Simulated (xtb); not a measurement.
# C2H6ClNSi (SMILES [H]/N=C\C([SiH3])Cl) at GFN2-xTB

We compute a geometry optimisation of C2H6ClNSi. 

Program for the calculation: xtb 6.7.1 later snapshot.

2 further runs of the same task are left out: 1 that didn't finish, 1 set aside as unsound or not needed.

### 1 The system as given

C2H6ClNSi has 11 atoms, charge 0, and is taken as a singlet. SMILES: `[H]/N=C\C([SiH3])Cl`. Geometry: relaxed at GFN2-xTB. This is one conformer, not always the lowest. The run starts from this shape.

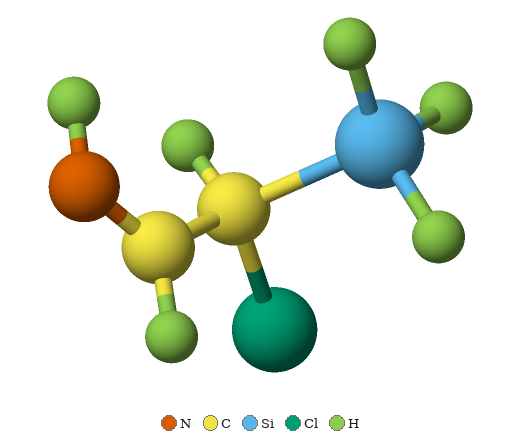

The structure, seen from a chosen angle (nitrogen orange, carbon yellow, silicon blue, chlorine teal, hydrogen green).

### 2 A structure relaxation at GFN2-xTB

coord reads:

```
$coord
      0.582734845051      1.172008142493      3.998981733149  n
      1.463101554730      0.035111111396      2.113620875871  c
      0.018991747552     -1.349699089991      0.156488220380  c
     -0.956749439637      0.886130374360     -2.554531775269  si
      1.891351289093     -3.772195700933     -1.291041991083  cl
     -1.328231801216      1.034776231323      4.211953867395  h
      3.491911522128      0.149477336458      1.829802909214  h
     -1.629454145481     -2.278367199416      0.976308105027  h
     -2.517776602145      2.881189833172     -1.446056225086  h
      1.363701960575      1.892485124768     -3.647662749320  h
     -2.379562033390     -0.650916163627     -4.347825175755  h
$end
```

On the command line:

```bash
$ xtb coord --gfn 2 -o vtight -P 1 > out.txt
```

The log of the run:

```text
* xtb version 6.7.1
   ID    Z sym.   atoms
    1    7 n      1
    2    6 c      2, 3
    3   14 si     4
    4   17 cl     5
    5    1 h      6-11

           -------------------------------------------------
          |                Calculation Setup                |
           -------------------------------------------------

          program call               : xtb coord --gfn 2 -o vtight -P 1
          coordinate file            : coord
          omp threads                :                     1

           -------------------------------------------------
          |                 G F N 2 - x T B                 |
           -------------------------------------------------

      * Hamiltonian:
        H0-scaling (s, p, d)           1.850000    2.230000    2.230000
        zeta-weighting                 0.500000
      * Dispersion:
        s8                             2.700000
        a1                             0.520000
        a2                             5.000000
        s9                             5.000000
      * Repulsion:
        kExp                           1.500000    1.000000
        rExp                           1.000000
      * Coulomb:
        alpha                          2.000000
        third order                    shell-resolved
        anisotropic                    true
        a3                             3.000000
        a5                             4.000000
        cn-shift                       1.200000
        cn-exp                         4.000000
        max-rad                        5.000000

          ...................................................
          :                      SETUP                      :
          :.................................................:
          :  # basis functions                  38          :
          :  # atomic orbitals                  36          :
          :  # shells                           18          :
          :  # electrons                        30          :
          :  max. iterations                   250          :
          :  Hamiltonian                  GFN2-xTB          :
          :  restarted?                      false          :
          :  GBSA solvation                  false          :
          :  PC potential                    false          :
          :  electronic temp.          300.0000000     K    :
          :  accuracy                    1.0000000          :
          :  -> integral cutoff          0.2500000E+02      :
          :  -> integral neglect         0.1000000E-07      :
          :  -> SCF convergence          0.1000000E-05 Eh   :
          :  -> wf. convergence          0.1000000E-03 e    :
          :  Broyden damping             0.4000000          :
          :  net charge                          0          :
          :  unpaired electrons                  0          :
          ...................................................

 iter      E             dE          RMSdq      gap      omega  full diag
   1    -16.5810915 -0.165811E+02  0.619E+00    4.12       0.0  T
   2    -16.6595142 -0.784227E-01  0.315E+00    3.84       1.0  T
   3    -16.6595280 -0.137891E-04  0.217E+00    3.60       1.0  T
[... 10 lines of this table left out ...]
  14    -16.6633926 -0.125745E-08  0.311E-04    3.60      97.0  T

   *** convergence criteria satisfied after 14 iterations ***

         #    Occupation            Energy/Eh            Energy/eV
      -------------------------------------------------------------
         1        2.0000           -1.0570331             -28.7633
       ...           ...                  ...                  ...
         9        2.0000           -0.4758890             -12.9496
        10        2.0000           -0.4573729             -12.4458
        11        2.0000           -0.4551664             -12.3857
[... 8 lines of this table left out ...]
        20                         -0.1559877              -4.2446
       ...                                ...                  ...
        36                          0.6718586              18.2822
      -------------------------------------------------------------
                  HL-Gap            0.1324482 Eh            3.6041 eV
             Fermi-level           -0.3176407 Eh           -8.6434 eV

 SCC (total)                   0 d,  0 h,  0 min,  0.010 sec
 SCC setup                      ...        0 min,  0.000 sec (  0.911%)
 Dispersion                     ...        0 min,  0.000 sec (  0.544%)
 classical contributions        ...        0 min,  0.000 sec (  0.102%)
 integral evaluation            ...        0 min,  0.001 sec ( 12.117%)
 iterations                     ...        0 min,  0.006 sec ( 59.826%)
 molecular gradient             ...        0 min,  0.003 sec ( 25.541%)
 printout                       ...        0 min,  0.000 sec (  0.817%)

[... 3 lines left out ...]
         :: total energy             -16.505009493975 Eh    ::
[... 32 lines left out ...]
          :   energy convergence         0.1000000E-06 Eh   :
          :   grad. convergence          0.2000000E-03 Eh/α :
[... 26 lines left out ...]
 * total energy  :   -16.5050095 Eh     change       -0.4537846E-09 Eh
[... 16 lines left out ...]
 * total energy  :   -16.5050098 Eh     change       -0.3139992E-06 Eh
[... 15 lines left out ...]
 * total energy  :   -16.5050099 Eh     change       -0.1245127E-06 Eh
[... 15 lines left out ...]
 * total energy  :   -16.5050100 Eh     change       -0.9211776E-07 Eh
[... 4 lines left out ...]
   *** GEOMETRY OPTIMIZATION CONVERGED AFTER 4 ITERATIONS ***
[... 2 lines left out ...]
 total energy gain   :        -0.0000005 Eh       -0.0003 kcal/mol
[... 15 lines left out ...]
 final structure:
[... 38 lines left out ...]
          |                Final Singlepoint                |
[... 18 lines left out ...]
          :  -> SCF convergence          0.1000000E-05 Eh   :
          :  -> wf. convergence          0.1000000E-03 e    :
[... 10 lines left out ...]
   *** convergence criteria satisfied after 3 iterations ***
[... 16 lines left out ...]
 SCC (total)                   0 d,  0 h,  0 min,  0.006 sec
 SCC setup                      ...        0 min,  0.000 sec (  1.086%)
 Dispersion                     ...        0 min,  0.000 sec (  0.532%)
 classical contributions        ...        0 min,  0.000 sec (  0.177%)
 integral evaluation            ...        0 min,  0.001 sec ( 20.911%)
 iterations                     ...        0 min,  0.002 sec ( 29.378%)
 molecular gradient             ...        0 min,  0.003 sec ( 45.269%)
 printout                       ...        0 min,  0.000 sec (  2.363%)

         :::::::::::::::::::::::::::::::::::::::::::::::::::::
         ::                     SUMMARY                     ::
         :::::::::::::::::::::::::::::::::::::::::::::::::::::
         :: total energy             -16.505010025108 Eh    ::
         :: gradient norm              0.000070059311 Eh/a0 ::
         :: HOMO-LUMO gap              3.603134340014 eV    ::
         ::.................................................::
         :: SCC energy               -16.663387210035 Eh    ::
         :: -> isotropic ES            0.028598196046 Eh    ::
         :: -> anisotropic ES          0.001982351258 Eh    ::
         :: -> anisotropic XC          0.011399990935 Eh    ::
         :: -> dispersion             -0.007735515660 Eh    ::
         :: repulsion energy           0.158377184927 Eh    ::
         :: add. restraining           0.000000000000 Eh    ::
         :: total charge              -0.000000000000 e     ::
         :::::::::::::::::::::::::::::::::::::::::::::::::::::

           -------------------------------------------------
          |                Property Printout                |
           -------------------------------------------------

    * Orbital Energies and Occupations

         #    Occupation            Energy/Eh            Energy/eV
      -------------------------------------------------------------
         1        2.0000           -1.0570012             -28.7625
       ...           ...                  ...                  ...
         3        2.0000           -0.6546523             -17.8140
         4        2.0000           -0.6084437             -16.5566
         5        2.0000           -0.5763252             -15.6826
[... 20 lines of this table left out ...]
        26                          0.0206061               0.5607
       ...                                ...                  ...
        36                          0.6719338              18.2842
      -------------------------------------------------------------
                  HL-Gap            0.1324128 Eh            3.6031 eV
             Fermi-level           -0.3176256 Eh           -8.6430 eV

     #   Z          covCN         q      C6AA      α(0)
     1   7          1.773    -0.311    28.866     7.956
     2   6          2.871     0.079    26.224     8.394
     3   6          3.661    -0.051    21.776     6.695
[... 7 lines of this table left out ...]
    11   1          0.919    -0.063     4.437     3.294

 Mol. C6AA /au·bohr⁶  :       2092.079922
 Mol. C8AA /au·bohr⁸  :      69301.598095
 Mol. α(0) /au        :         74.370380

Wiberg/Mayer (AO) data.
largest (>0.10) Wiberg bond orders for each atom

 ---------------------------------------------------------------------------
     #   Z sym  total        # sym  WBO       # sym  WBO       # sym  WBO
 ---------------------------------------------------------------------------
     1   7      3.039 --     2      1.928     6      0.950
     2   6      3.968 --     1      1.928     3      1.057     7      0.953
     3   6      3.891 --     2      1.057     8      0.974     5      0.936
                             4      0.774
     4  14      3.557 --    10      0.903    11      0.898     9      0.898
                             3      0.774
     5  17      1.021 --     3      0.936
     6   1      0.981 --     1      0.950
     7   1      0.997 --     2      0.953
     8   1      0.998 --     3      0.974
     9   1      0.995 --     4      0.898
    10   1      0.996 --     4      0.903
    11   1      0.996 --     4      0.898
 ---------------------------------------------------------------------------

Topologies differ in total number of bonds
Writing topology from bond orders to xtbtopo.mol

molecular dipole:
                 x           y           z       tot (Debye)
 q only:       -0.751       0.738      -0.656
   full:       -0.758       0.183      -0.690       2.647
molecular quadrupole (traceless):
                xx          xy          yy          xz          yz          zz
 q only:        2.405       1.883      -3.002       0.145      -3.769       0.597
  q+dip:        5.059       2.170      -2.118      -2.735      -4.035      -2.941
   full:        3.984       1.099      -1.467      -2.360      -5.232      -2.517

           -------------------------------------------------
          |                Geometry Summary                 |
           -------------------------------------------------

      molecular mass/u    :      107.6142558
   center of mass at/Å    :        0.3102503      -0.5178681      -0.1798675
  moments of inertia/u·Å² :        0.1552626E+03   0.1990299E+03   0.3320004E+03
rotational constants/cm⁻¹ :        0.1085750E+00   0.8469897E-01   0.5077595E-01

 * 9 selected distances

     #   Z          #   Z                                           value/Å
     1   7          2   6                                         1.2547175
     2   6          3   6                                         1.4810026
     3   6          4  14                                         1.9302863 (max)
     3   6          5  17                                         1.7923589
     2   6          7   1                                         1.0857748 (min)
     3   6          8   1                                         1.0912487
     4  14          9   1                                         1.4630170
     4  14         10   1                                         1.4578727
     4  14         11   1                                         1.4591210

 * 6 distinct bonds (by element types)

   Z      Z             #   av. dist./Å        max./Å        min./Å
   1 H    6 C           2     1.0885118     1.0912487     1.0857748
   6 C    6 C           1     1.4810026     1.4810026     1.4810026
   6 C    7 N           1     1.2547175     1.2547175     1.2547175
   1 H   14 Si          3     1.4600036     1.4630170     1.4578727
   6 C   14 Si          1     1.9302863     1.9302863     1.9302863
   6 C   17 Cl          1     1.7923589     1.7923589     1.7923589

optimized geometry written to: xtbopt.coord

           -------------------------------------------------
          | TOTAL ENERGY              -16.505010025108 Eh   |
          | GRADIENT NORM               0.000070059311 Eh/α |
          | HOMO-LUMO GAP               3.603134340014 eV   |
           -------------------------------------------------

------------------------------------------------------------------------
------------------------------------------------------------------------
 total:
 * wall-time:     0 d,  0 h,  0 min,  0.054 sec
 *  cpu-time:     0 d,  0 h,  0 min,  0.054 sec
 * ratio c/w:     1.000 speedup
 SCF:
 * wall-time:     0 d,  0 h,  0 min,  0.011 sec
 *  cpu-time:     0 d,  0 h,  0 min,  0.011 sec
 * ratio c/w:     0.999 speedup
 ANC optimizer:
 * wall-time:     0 d,  0 h,  0 min,  0.033 sec
 *  cpu-time:     0 d,  0 h,  0 min,  0.033 sec
 * ratio c/w:     1.000 speedup
```

Standard error:

```text
normal termination of xtb
```

Wall time 0.071 s (1 thread of Arm Neoverse N1, shared host).

Step by step:

```tsv
step	energy from the first frame kept (eV)
0	0.0000
1	0.0000
2	0.0000
3	0.0000
```

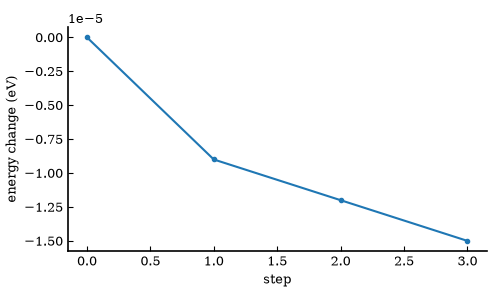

Energy along the run.

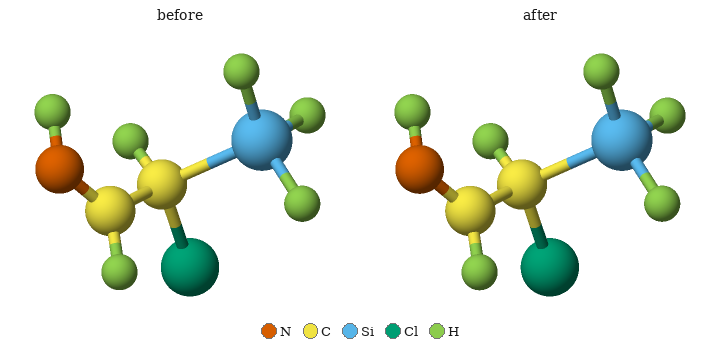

Before and after, at one scale.

After the run. Bond lengths: N1–C2 1.255 Å, C2–C3 1.481 Å, C3–Si4 1.930 Å, C3–Cl5 1.792 Å, N1–H6 1.020 Å, C2–H7 1.086 Å, C3–H8 1.091 Å, Si4–H9 1.463 Å, Si4–H10 1.458 Å, Si4–H11 1.459 Å. Some angles: N1–C2–C3 127.0°, C2–C3–Si4 110.7°, C2–C3–Cl5 111.5°, Si4–C3–Cl5 105.7°, N1–C2–H7 116.7°, C3–C2–H7 116.2°, C2–N1–H6 115.0°, C2–C3–H8 111.0°, Si4–C3–H8 110.9°, Cl5–C3–H8 106.9°.

### 3 Outcome

At GFN2-xTB:

```
                      quantity          value
       total energy at the end   -16.50501 Eh
                 dipole moment         2.65 D
                   HOMO energy      -10.44 eV
                   LUMO energy       -6.84 eV
                 HOMO–LUMO gap        3.60 eV
             dispersion energy  -20.31 kJ/mol
mean polarisability (D4 model)     74.4 bohr³
```

**Reading.** At the final geometry: Bond lengths: N1–C2 1.255 Å, C2–C3 1.481 Å, C3–Si4 1.930 Å, C3–Cl5 1.792 Å, N1–H6 1.020 Å, C2–H7 1.086 Å, C3–H8 1.091 Å, Si4–H9 1.463 Å, Si4–H10 1.458 Å, Si4–H11 1.459 Å. Some angles: N1–C2–C3 127.0°, C2–C3–Si4 110.7°, C2–C3–Cl5 111.5°, Si4–C3–Cl5 105.7°, N1–C2–H7 116.7°, C3–C2–H7 116.2°, C2–N1–H6 115.0°, C2–C3–H8 111.0°, Si4–C3–H8 110.9°, Cl5–C3–H8 106.9°. The optimisation took 4 steps and changed the energy by -0.000 eV. Mulliken charges run from -0.31 on N1 to +0.47 on Si4.
